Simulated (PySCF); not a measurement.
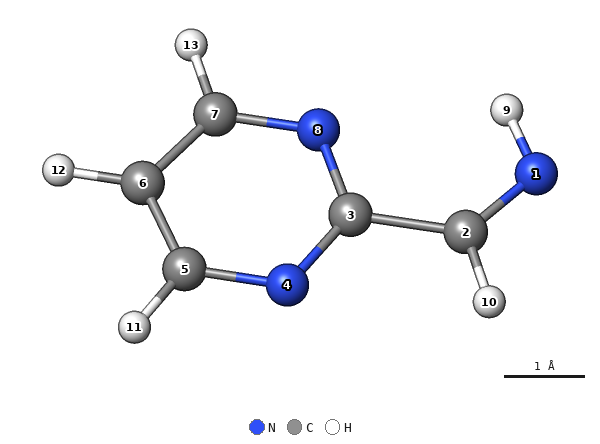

**Figure 1.** The structure (ball-and-stick view, seen at a tilt; atoms are numbered from 1 in the order of the input). Bond lengths as drawn: C–C 1.39 to 1.48 Å, C–H 1.08 Å, C–N 1.26 to 1.33 Å and H–N 1.02 Å.

**C₅H₅N₃: excited-state calculation**

C₅H₅N₃, computed with TDA PBE0/def2-SVPD, vertical, gas phase, core orbitals frozen in the response (PySCF 2.14.0).

The run did not end well. The geometry comes from this level: GFN2-xTB.

Input file:
```
{"job": {"kind": "uv", "xc": "PBE0", "basis": "def2-SVPD", "nstates": 12, "ntriplets": 2, "tda": true, "scf": {"max_cycle": 2}}, "charge": 0, "multiplicity": 1}
N      2.856095     0.960478     0.301639
C      2.171630    -0.043320    -0.015744
C      0.697701    -0.113123    -0.037109
N      0.144022    -1.264547    -0.402815
C     -1.175009    -1.319738    -0.419491
C     -1.964602    -0.230448    -0.073259
C     -1.285643     0.924499     0.292924
N      0.032323     0.985270     0.312203
H      2.288803     1.770635     0.558409
H      2.683268    -0.954697    -0.305930
H     -1.606127    -2.266042    -0.721513
H     -3.040823    -0.278082    -0.087372
H     -1.806026     1.829600     0.580332
```

The first line tells a small driver script what to run in PySCF; the rest is the geometry in Å.

Run as:
```bash
OMP_NUM_THREADS=1 python <driver script> task.json out
```

Output:
```
final grid: 115880 points
cycle   1  E = -357.0671191909  dE =  1.468e+00  |g| = 4.364e-01  |ddm| = 7.370e+00
cycle   2  E = -357.0089209851  dE =  5.820e-02  |g| = 6.905e-01  |ddm| = 3.475e+00
SCF not converged, last energy = -357.0089209851
```

What the run reported:

- outcome: not converged
- total energy: −357.008921 hartree
- HOMO: −5.52 eV
- LUMO: −1.78 eV
- dipole moment: 2.70 D
- hardware: 1 CPU thread, shared host
- wall time: 9.1 s
- peak memory: 0.72 GiB

What went wrong:

Some settings of this run were drawn to be unusual or wrong. The run did not converge. At least one of its steps failed, so the values that rest on that step are not results.

Hardware used: one thread of Arm Neoverse N1. The machine was shared with other jobs.
